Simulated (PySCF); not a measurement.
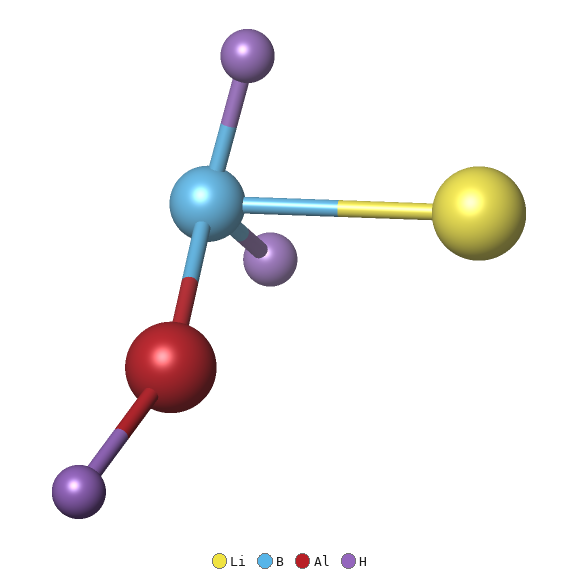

Rendered structure (ball-and-stick style).

Computed geometry: PBE0-D4/def2-TZVP optimisation. No frequency run is at hand to confirm it as a minimum.

**What is the molecular formula?**

AlBH3Li, 6 atoms: 1 aluminium, 1 boron, 3 hydrogen and 1 lithium.

**Give the symmetry (Schoenflies symbol).**

Cs.

Cost: the PBE0-D4/def2-TZVP run behind this (6 atoms in its input) needed 16 s (wall time) on 2 threads of AMD EPYC 9B45. The host was shared, so the time is rough.
